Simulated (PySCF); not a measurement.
# C₄₀H₂₂: electronic excitations, NMR shifts

Aim: compute the electronic excitations, NMR shifts of C₄₀H₂₂ (`c1ccc2cc3c4c(ccc4c4ccccc(c1)c24)cc1cccc2ccc4ccccc5cc6c3c1c2c6c45`).

Computed with PySCF 2.14.0 and routines of our own; the level stands in each step. Atoms count from 0.

1 further run of the same task is left out (it didn't finish).

### Step 1. The starting structure

62 atoms, charge 0, multiplicity 1; geometry from: GFN2-xTB.

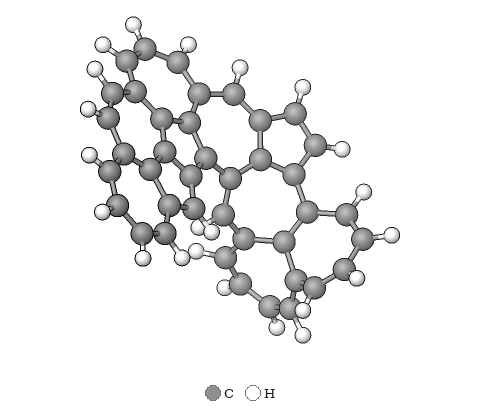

The starting geometry (carbon grey, hydrogen white).

### Step 2. Electronic excitations: TDDFT revPBE/pcSseg-1

Job settings and geometry (Å):

```
{"job": {"kind": "uv", "basis": "pcSseg-1", "grid": 1, "kgrid": 1, "vcut": 2.5, "nstates": 10, "ntriplets": 0, "tda": false, "delta": [], "pop": false, "xc": "revPBE"}, "charge": 0, "multiplicity": 1}
C     -4.701736    -2.724719     2.798835
C     -3.633599    -2.203349     3.440121
C     -2.459287    -1.684734     2.812417
C     -2.359798    -1.098858     1.597130
C     -1.049194    -0.721744     1.078545
C     -0.702006     0.514625     0.649859
C     -1.646749     1.598540     0.654329
C     -1.299838     2.984400     0.867988
C     -2.553057     3.722775     0.859385
C     -3.554550     2.862905     0.596292
C     -3.008475     1.519287     0.475415
C     -3.775410     0.338116     0.131514
C     -4.843828     0.560961    -0.822549
C     -5.281526    -0.297484    -1.759047
C     -4.825264    -1.648862    -1.948704
C     -4.355308    -2.449775    -0.986763
C     -4.263926    -2.085065     0.431040
C     -4.816051    -2.869144     1.379608
C     -3.495408    -0.868230     0.697959
C     -0.097405     3.567011     1.099564
C      1.248311     3.064864     1.051829
C      2.177113     3.973197     1.549533
C      3.570864     3.954678     1.573656
C      4.439789     3.113083     0.936096
C      4.166116     1.975205     0.139487
C      5.322644     1.414660    -0.501928
C      5.574479     0.307940    -1.249518
C      4.780670    -0.809988    -1.667993
C      5.474492    -1.808641    -2.403977
C      5.045921    -2.998922    -2.922564
C      3.772669    -3.596276    -2.890829
C      2.627660    -3.107555    -2.325879
C      2.438363    -1.901332    -1.633208
C      1.207572    -1.509880    -1.094649
C      1.375626    -0.272276    -0.471929
C      0.671296     0.739227     0.228621
C      1.572514     1.788479     0.486961
C      2.904326     1.383296     0.004894
C      2.725302     0.134933    -0.628216
C      3.428406    -0.860729    -1.336663
H     -5.488836    -3.177989     3.388047
H     -3.598663    -2.268821     4.520433
H     -1.553271    -1.732449     3.405858
H     -0.283030    -1.483224     1.143898
H     -2.629872     4.781788     1.023730
H     -4.601763     3.100079     0.544551
H     -5.223375     1.572943    -0.863519
H     -5.992341     0.062568    -2.492833
H     -4.916338    -2.038359    -2.955333
H     -4.045690    -3.458421    -1.234475
H     -5.431949    -3.695369     1.042028
H     -0.153378     4.627167     1.326580
H      1.748441     4.854475     2.011956
H      4.024923     4.770358     2.124040
H      5.489567     3.356519     1.044933
H      6.202249     2.034365    -0.356734
H      6.604840     0.237836    -1.582564
H      6.522075    -1.585455    -2.573955
H      5.802697    -3.577717    -3.439752
H      3.698904    -4.559903    -3.379116
H      1.738562    -3.721489    -2.414390
H      0.298501    -2.078015    -1.173909
```

Method: TDDFT revPBE/pcSseg-1, vertical, gas phase, core orbitals frozen in the response, virtual orbitals cut by energy.

Started as:

```
$ OMP_NUM_THREADS=4 python large_run.py task.json out
```

The driver reads the jobs from task.json and runs them one after another.

Log:

```text
start: PBE on a coarse grid of 53100 points
cycle   1  E = -1534.5928480490  dE =  7.285e+00  |g| = 1.020e+00  |ddm| = 1.010e+01
cycle   2  E = -1533.5343713022  dE =  1.058e+00  |g| = 1.855e+00  |ddm| = 4.342e+00
cycle   3  E = -1532.4746477587  dE =  1.060e+00  |g| = 2.146e+00  |ddm| = 5.122e+00
cycle   4  E = -1534.8280927670  dE = -2.353e+00  |g| = 4.665e-01  |ddm| = 3.584e+00
cycle   5  E = -1534.8557246493  dE = -2.763e-02  |g| = 3.567e-01  |ddm| = 1.087e+00
cycle   6  E = -1534.8853365215  dE = -2.961e-02  |g| = 1.958e-01  |ddm| = 7.030e-01
cycle   7  E = -1534.8974544764  dE = -1.212e-02  |g| = 7.115e-02  |ddm| = 3.294e-01
cycle   8  E = -1534.8984432887  dE = -9.888e-04  |g| = 5.596e-02  |ddm| = 1.724e-01
cycle   9  E = -1534.8991828934  dE = -7.396e-04  |g| = 2.551e-02  |ddm| = 9.775e-02
cycle  10  E = -1534.8993267804  dE = -1.439e-04  |g| = 1.333e-02  |ddm| = 5.033e-02
cycle  11  E = -1534.8993730541  dE = -4.627e-05  |g| = 6.976e-03  |ddm| = 2.530e-02
final grid: 233079 points
cycle  12  E = -1536.7465763511  dE = -2.661e-03  |g| = 4.795e-02  |ddm| = 6.606e-01
cycle  13  E = -1536.7407997539  dE =  5.777e-03  |g| = 1.357e-01  |ddm| = 2.786e-01
cycle  14  E = -1536.7462735324  dE = -5.474e-03  |g| = 5.233e-02  |ddm| = 2.525e-01
cycle  15  E = -1536.7472146218  dE = -9.411e-04  |g| = 1.264e-02  |ddm| = 9.434e-02
cycle  16  E = -1536.7472646754  dE = -5.005e-05  |g| = 3.663e-03  |ddm| = 2.473e-02
cycle  17  E = -1536.7472658476  dE = -1.172e-06  |g| = 2.833e-03  |ddm| = 8.812e-03
cycle  18  E = -1536.7472680661  dE = -2.219e-06  |g| = 9.586e-04  |ddm| = 4.347e-03
cycle  19  E = -1536.7472690472  dE = -9.811e-07  |g| = 3.732e-04  |ddm| = 1.785e-03
cycle  20  E = -1536.7472694220  dE = -3.748e-07  |g| = 1.750e-04  |ddm| = 8.248e-04
cycle  21  E = -1536.7472691589  dE =  2.631e-07  |g| = 5.637e-05  |ddm| = 4.291e-04
converged SCF energy = -1536.7472691589

Static polarisability (au): isotropic 622.263, principal 303.442 663.485 899.862

Singlet excitations
state   eV       nm        f      main configurations
  1   0.9149   1355.2   0.02444   H->L 0.97
  2   1.2682    977.6   0.01292   H-1->L 0.93
  3   1.3924    890.4   0.00042   H->L+1 0.95
  4   1.5264    812.3   0.01647   H-2->L 0.81, H-3->L 0.09
  5   1.5770    786.2   0.00776   H-3->L 0.86
  6   1.8260    679.0   0.00445   H->L+2 0.89
  7   1.9163    647.0   0.11883   H-1->L+1 0.70
  8   2.0021    619.3   0.00654   H-2->L+1 0.81, H-1->L+2 0.10
  9   2.1395    579.5   0.02229   H-3->L+1 0.80
 10   2.1942    565.1   0.00822   H->L+3 0.89
```

It took 75 s on 4 threads of Arm Neoverse V2, shared host; peak memory 2.6 GiB.

The orbitals next to the gap, with their largest atomic shares:

```tsv
orbital	eV	atoms
HOMO−4	-5.81	C9 16 %, C19 11 %, C7 8 %
HOMO−3	-5.05	C8 15 %, C10 11 %, C6 10 %
HOMO−2	-4.91	C38 19 %, C30 11 %, C36 9 %
HOMO−1	-4.67	C35 10 %, C4 8 %, C33 8 %
HOMO	-4.35	C6 11 %, C4 9 %, C2 8 %
LUMO	-3.55	C37 16 %, C39 11 %, C23 7 %
LUMO+1	-3.01	C25 9 %, C39 8 %, C19 7 %
LUMO+2	-2.58	C36 11 %, C24 7 %, C31 6 %
LUMO+3	-2.26	C15 9 %, C12 8 %, C18 8 %
```

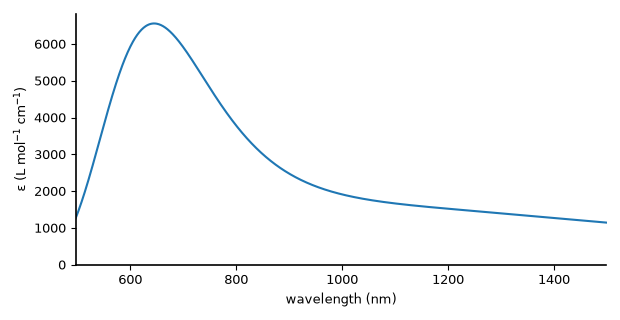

Absorption spectrum: each of the 10 states is a Gaussian band of 0.4 eV half-width at 1/e. Beyond the last state computed it falls off for lack of states.

Further results of this job:

```tsv
property	computed
dipole moment (D)	2.46
polarisability (Å³)	92.21
HOMO–LUMO gap (eV)	0.80
−ε(HOMO) (eV)	4.35
```

### Step 3. NMR shifts: GIAO X3LYP/pcSseg-1

Settings changed since step 2:

```diff
@@ -1,2 +1,2 @@
-{"job": {"kind": "uv", "basis": "pcSseg-1", "grid": 1, "kgrid": 1, "vcut": 2.5, "nstates": 10, "ntriplets": 0, "tda": false, "delta": [], "pop": false, "xc": "revPBE"}, "charge": 0, "multiplicity": 1}
+{"job": {"kind": "nmr", "basis": "pcSseg-1", "pop": false, "xc": "X3LYP", "scf": {"level_shift": 0.2}}, "charge": 0, "multiplicity": 1}
 C     -4.701736    -2.724719     2.798835
```

Method: GIAO X3LYP/pcSseg-1 NMR shielding, non-relativistic, gas phase.

Log:

```text
final grid: 493499 points
cycle   1  E = -1536.2719376121  dE =  8.979e+00  |g| = 6.319e-01  |ddm| = 9.872e+00
cycle   2  E = -1536.3718083756  dE = -9.987e-02  |g| = 4.008e-01  |ddm| = 1.730e+00
cycle   3  E = -1536.4108574907  dE = -3.905e-02  |g| = 9.780e-02  |ddm| = 6.694e-01
cycle   4  E = -1536.4129839250  dE = -2.126e-03  |g| = 4.611e-02  |ddm| = 2.269e-01
cycle   5  E = -1536.4135546188  dE = -5.707e-04  |g| = 1.017e-02  |ddm| = 7.601e-02
cycle   6  E = -1536.4136138916  dE = -5.927e-05  |g| = 3.798e-03  |ddm| = 3.146e-02
cycle   7  E = -1536.4136295931  dE = -1.570e-05  |g| = 2.131e-03  |ddm| = 1.199e-02
cycle   8  E = -1536.4136420050  dE = -1.241e-05  |g| = 1.538e-03  |ddm| = 7.980e-03
cycle   9  E = -1536.4136458737  dE = -3.869e-06  |g| = 1.030e-03  |ddm| = 5.909e-03
cycle  10  E = -1536.4136461761  dE = -3.024e-07  |g| = 7.759e-04  |ddm| = 4.431e-03
cycle  11  E = -1536.4136533828  dE = -7.207e-06  |g| = 5.144e-04  |ddm| = 3.034e-03
cycle  12  E = -1536.4136524738  dE =  9.090e-07  |g| = 4.650e-04  |ddm| = 2.595e-03
cycle  13  E = -1536.4136513048  dE =  1.169e-06  |g| = 3.151e-04  |ddm| = 1.757e-03
cycle  14  E = -1536.4136489051  dE =  2.400e-06  |g| = 2.634e-04  |ddm| = 1.531e-03
cycle  15  E = -1536.4136494461  dE = -5.410e-07  |g| = 2.254e-04  |ddm| = 1.194e-03
cycle  16  E = -1536.4136500238  dE = -5.777e-07  |g| = 1.664e-04  |ddm| = 7.946e-04
cycle  17  E = -1536.4136533260  dE = -3.302e-06  |g| = 1.357e-04  |ddm| = 9.231e-04
cycle  18  E = -1536.4136538795  dE = -5.536e-07  |g| = 9.936e-05  |ddm| = 5.317e-04
level shift removed, Fock matrix diagonalised once more
converged SCF energy = -1536.4136538795

GIAO shielding tensors (ppm)
atom      isotropic    diamagn.    paramagn.     s11        s22        s33       span
  0 C       40.060     255.000    -214.941    -85.358     48.455    157.082    242.440
  1 C       41.666     255.243    -213.577    -79.856     48.866    155.987    235.843
  2 C       42.436     249.471    -207.035    -53.026     41.311    139.024    192.050
  3 C       39.403     266.368    -226.965    -55.222     13.221    160.209    215.431
  4 C       48.496     258.933    -210.437    -25.728     35.667    135.548    161.276
  5 C       27.267     263.464    -236.197    -76.102     21.866    136.038    212.139
  6 C       47.144     255.253    -208.109    -44.125     42.122    143.434    187.559
  7 C       27.857     255.327    -227.471    -51.861      9.742    125.689    177.550
  8 C       47.825     249.764    -201.939    -50.497     62.060    131.913    182.410
  9 C       43.598     249.990    -206.392    -60.701     51.405    140.089    200.790
 10 C       21.664     259.030    -237.367    -74.857     16.273    123.576    198.433
 11 C       41.298     252.494    -211.196    -32.592     13.792    142.692    175.284
 12 C       37.290     253.159    -215.869    -85.148     46.979    150.039    235.186
 13 C       43.473     253.816    -210.342    -75.801     53.015    153.205    229.006
 14 C       38.860     253.491    -214.631    -77.065     45.136    148.509    225.574
 15 C       43.509     252.610    -209.101    -46.612     21.376    155.762    202.374
 16 C       41.376     257.994    -216.619    -42.143     10.187    156.083    198.225
 17 C       42.475     242.236    -199.761    -44.171     33.212    138.384    182.555
 18 C       41.646     257.505    -215.859    -18.856     -0.265    144.058    162.914
 19 C       31.006     255.324    -224.318    -47.608     28.884    111.744    159.352
 20 C       36.219     256.145    -219.926    -42.421      1.837    149.240    191.660
 21 C       41.831     253.266    -211.434    -55.722     42.967    138.249    193.970
 22 C       47.617     258.473    -210.856    -65.026     53.106    154.772    219.799
 23 C       40.740     253.667    -212.926    -53.391     46.255    129.356    182.747
 24 C       38.560     252.125    -213.566    -30.507     -1.441    147.627    178.134
 25 C       36.252     253.144    -216.893    -59.097     45.974    121.878    180.975
 26 C       38.981     252.582    -213.601    -53.623     48.385    122.182    175.805
 27 C       35.456     252.745    -217.289    -35.080     -8.166    149.614    184.693
 28 C       45.918     246.337    -200.418    -48.831     55.506    131.080    179.911
 29 C       42.906     255.800    -212.894    -71.288     43.855    156.151    227.438
 30 C       53.878     256.538    -202.661    -52.688     55.779    158.542    211.230
 31 C       39.582     246.666    -207.084    -63.626     38.258    144.113    207.739
 32 C       35.273     270.054    -234.781    -43.213      9.965    139.067    182.280
 33 C       57.398     260.325    -202.928    -12.801     37.784    147.210    160.011
 34 C       32.295     251.859    -219.565    -26.388    -15.247    138.519    164.906
 35 C       45.716     260.378    -214.663     -9.605      8.185    138.567    148.172
 36 C       46.167     259.554    -213.387    -22.384     25.865    135.019    157.403
 37 C       27.571     250.862    -223.291    -53.743    -20.681    157.137    210.880
 38 C       56.542     262.161    -205.619      0.484     13.367    155.775    155.291
 39 C       33.278     249.723    -216.445    -52.591     -4.760    157.186    209.776
 40 H       25.194      23.192       2.001     22.811     25.592     27.179      4.368
 41 H       25.354      27.554      -2.200     22.818     25.759     27.484      4.666
 42 H       25.982      38.609     -12.626     22.382     24.598     30.967      8.586
 43 H       25.425      44.630     -19.205     17.522     26.372     32.382     14.860
 44 H       25.506      31.816      -6.310     23.645     25.270     27.603      3.958
 45 H       24.895      33.696      -8.801     22.866     23.667     28.153      5.287
 46 H       24.755      33.586      -8.831     21.570     22.720     29.977      8.407
 47 H       25.355      26.086      -0.731     23.195     24.771     28.098      4.903
 48 H       25.392      29.721      -4.329     23.455     24.836     27.885      4.429
 49 H       25.770      32.845      -7.075     21.789     26.367     29.154      7.365
 50 H       26.384      27.777      -1.393     23.746     25.146     30.259      6.513
 51 H       24.711      36.339     -11.629     19.138     24.026     30.968     11.830
 52 H       24.507      33.953      -9.447     18.678     24.234     30.608     11.930
 53 H       24.384      25.100      -0.716     19.054     25.740     28.359      9.305
 54 H       24.248      30.895      -6.647     18.367     24.669     29.708     11.341
 55 H       23.876      27.431      -3.555     16.834     24.464     30.329     13.495
 56 H       23.878      27.487      -3.609     16.858     24.684     30.092     13.234
 57 H       24.057      27.663      -3.607     17.571     24.675     29.924     12.353
 58 H       24.054      21.385       2.669     18.478     25.291     28.394      9.916
 59 H       24.456      27.690      -3.234     18.958     25.746     28.664      9.706
 60 H       23.106      36.591     -13.485     16.131     23.416     29.771     13.640
 61 H       22.701      43.581     -20.881     14.821     24.211     29.070     14.249
```

Run time: 3.4 min. Hardware: 4 threads of Arm Neoverse V2, shared host; peak memory 4.5 GiB.

The references, computed at this level on geometries of the same kind, shield at (ppm): $^{1}$H TMS 31.81, $^{13}$C TMS 182.2. Their shielding less the atom's gives the shift. The references are single molecules in the gas phase.

```tsv
atoms	environment	σ (ppm)	δ (ppm)
C10	ring-fusion aromatic carbon	21.7	160.5
C5	ring-fusion aromatic carbon	27.3	154.9
C37	ring-fusion aromatic carbon	27.6	154.6
C7	ring-fusion aromatic carbon	27.9	154.3
C19	aromatic CH	31.0	151.2
C34	ring-fusion aromatic carbon	32.3	149.9
C39	ring-fusion aromatic carbon	33.3	148.9
C32	ring-fusion aromatic carbon	35.3	146.9
C27	ring-fusion aromatic carbon	35.5	146.7
C20	ring-fusion aromatic carbon	36.2	145.9
C25	aromatic CH	36.3	145.9
C12	aromatic CH	37.3	144.9
C24	ring-fusion aromatic carbon	38.6	143.6
C14	aromatic CH	38.9	143.3
C26	aromatic CH	39.0	143.2
C3	ring-fusion aromatic carbon	39.4	142.8
C31	aromatic CH	39.6	142.6
C0	aromatic CH	40.1	142.1
C23	aromatic CH	40.7	141.4
C11	ring-fusion aromatic carbon	41.3	140.9
C16	ring-fusion aromatic carbon	41.4	140.8
C18	ring-fusion aromatic carbon	41.6	140.5
C1	aromatic CH	41.7	140.5
C21	aromatic CH	41.8	140.3
C2	aromatic CH	42.4	139.7
C17	aromatic CH	42.5	139.7
C29	aromatic CH	42.9	139.3
C13	aromatic CH	43.5	138.7
C15	aromatic CH	43.5	138.7
C9	aromatic CH	43.6	138.6
C35	ring-fusion aromatic carbon	45.7	136.5
C28	aromatic CH	45.9	136.2
C36	ring-fusion aromatic carbon	46.2	136.0
C6	ring-fusion aromatic carbon	47.1	135.0
C22	aromatic CH	47.6	134.6
C8	aromatic CH	47.8	134.3
C4	aromatic CH	48.5	133.7
C30	aromatic CH	53.9	128.3
C38	ring-fusion aromatic carbon	56.5	125.6
C33	aromatic CH	57.4	124.8
```

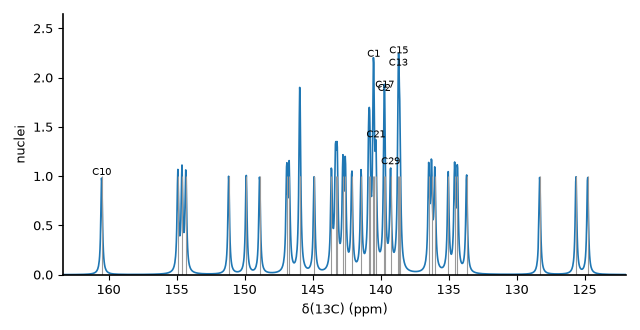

$^{13}$C lines at the computed shifts, without couplings. Lines are broadened to a width of 0.14 ppm (Lorentzian).

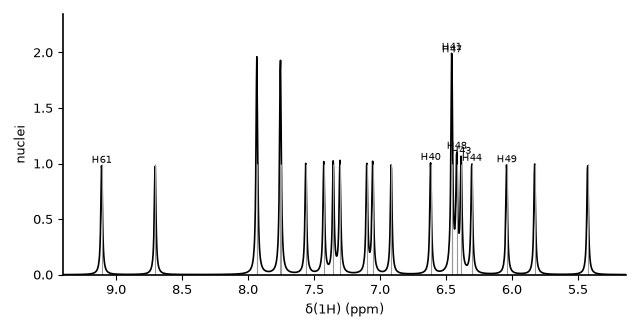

$^{1}$H lines at the computed shifts, without couplings. Lines are broadened to a width of 0.01 ppm (Lorentzian).

Ring of atoms C0, C1, C2, C3, C16, C17, C18: NICS(0) 2.7, NICS(1) -0.8, NICS(1)zz 3.9 ppm (means of both faces; NICS(1) differs between them: -2.0 and 0.3).

Ring of atoms C3, C4, C5, C6, C10, C11, C18: NICS(0) 5.0, NICS(1) 0.1, NICS(1)zz 7.0 ppm (means of both faces).

Ring of atoms C5, C6, C7, C19, C20, C35, C36: NICS(0) 5.9, NICS(1) 1.7, NICS(1)zz 13.4 ppm (means of both faces).

[end of part 1 of 3]
